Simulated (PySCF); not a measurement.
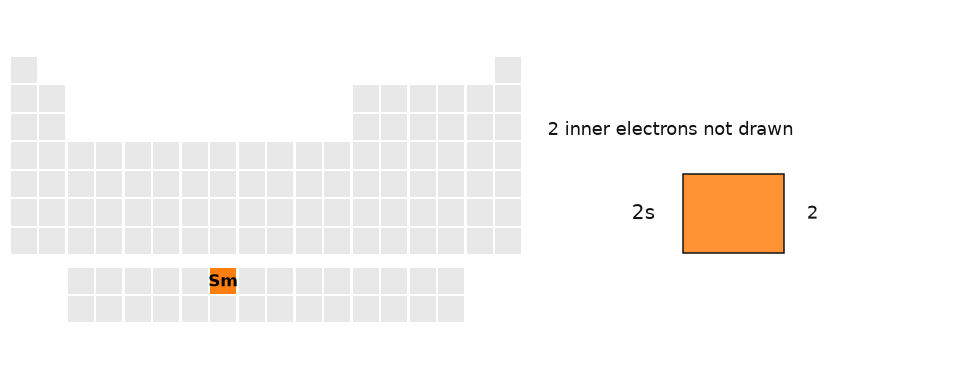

*Left, the place of samarium in the periodic table; right, the outer shells of the nominal configuration: a box for each of the 2l + 1 orbitals, shaded by the share of the shell that is filled, with the electron count at the right.*

Sm⁵⁸⁺: atomic calculation

- system: Sm⁵⁸⁺, configuration 1s2 2s2, multiplicity 1.
- method: unrestricted HF, even-tempered 19s8p5d5f4g, spin-free X2C-1e, Gaussian nucleus (PySCF)

Input file:
```python
from pyscf import gto, scf, dft, mp, cc
mol = gto.M(atom="Sm 0 0 0", charge=58, spin=0, symmetry="D2h",
            basis=gto.etbs([(0, 19, 35, 2.2), (1, 8, 54, 2.4), (2, 5, 160, 2.4), (3, 5, 240, 2.4), (4, 4, 360, 2.4)]),
            nucmod="G")
mf = scf.UHF(mol).sfx2c1e()
mf.irrep_nelec = {'Ag': (2, 2)}
mf.kernel()
```

The script is an equivalent of what the driver set up; the driver started from orbitals of its own, so the log can be shorter than this script's would be, and it computed the properties (radii, ⟨L²⟩, response) afterwards. It held the occupations shell by shell, which the script's counts by irreducible representation don't always enforce.

Output (extracts):
```
damping factor = 0
level_shift factor = 0
DIIS = <class 'pyscf.scf.diis.CDIIS'>
diis_start_cycle = 1
diis_space = 10
diis_damp = 0
SCF conv_tol = 1e-09
SCF conv_tol_grad = None
number electrons alpha = 2  beta = 2
cycle= 1 E= -4985.5765573069  delta_E= -1.27e-11  |g|= 5.7e-08  |ddm|= 5.69e-08
converged SCF energy = -4985.5765573069  <S^2> = -3.1086245e-15  2S+1 = 1
```

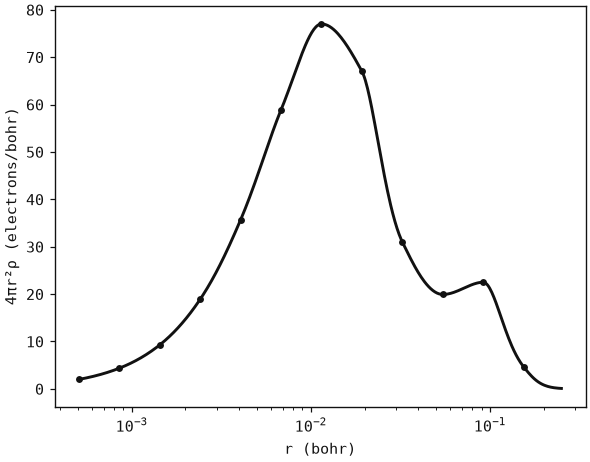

*Spherically averaged radial density 4πr²ρ of the mean field; markers are the stored points, which are sparse, and the line is a monotone interpolation between them.*

The largest stored value is 77.0 electrons/bohr at r = 0.011 bohr. Root-mean-square radii of the shells: 1s 0.0257, 2s 0.0995 bohr.

Summary:

- outcome: converged
- total energy: −4985.5766 hartree
- SCF iterations: 1
- hardware: 1 CPU thread, shared host
- CPU time: 1.8 s (integrals apart)

Remarks:

Radii and densities are those of the two-component orbitals, without the picture-change correction, so the innermost s shells come out slightly too small (about 1 % for 1s near Z = 40, more for heavier atoms).
